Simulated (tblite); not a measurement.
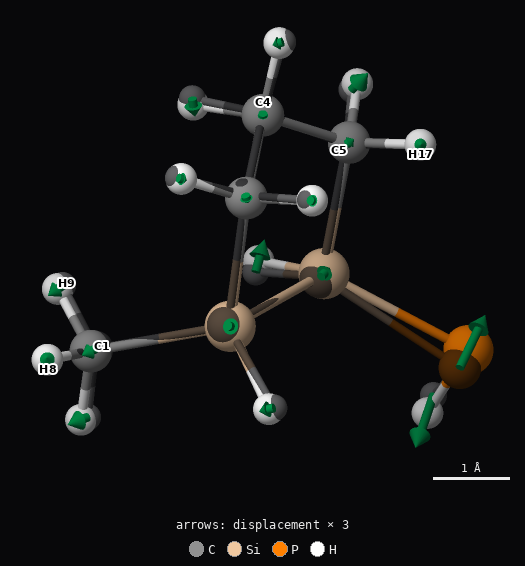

A relaxation of C₄H₁₂PSi₂ (multiplicity 2). The starting structure is drawn faded, the final one solid; green arrows show the displacements, magnified 3 times. The two geometries are superimposed by the best rigid fit.

The picture is a ball-and-stick view, seen at a tilt.

Method: GFN2-xTB geometry optimisation, gas phase (tblite 0.8.0). 

Q: What did the optimiser do to the structure, and how much energy did it gain?

A: An H atom moves most after the best rigid fit: 0.33 Å. Largest moves by element: H 0.33 Å, P 0.30 Å, Si 0.08 Å, C 0.07 Å. Among the contacts that change: C–Si 1.837 → 1.904 Å, H–P 1.428 → 1.386 Å, P–Si 2.213 → 2.195 Å, C–H 1.105 → 1.090 Å. Bond angles that change, for instance: C–Si–H 114.2° → 108.7°, Si–Si–P 113.7° → 118.2°, Si–Si–H 115.2° → 119.6°. Among other motions, torsion angles change about P–Si by about 30°. After 58 geometry steps the energy has fallen by 0.153 eV. The run took 0.6 s on 1 thread of Arm Neoverse V1, on a shared host.
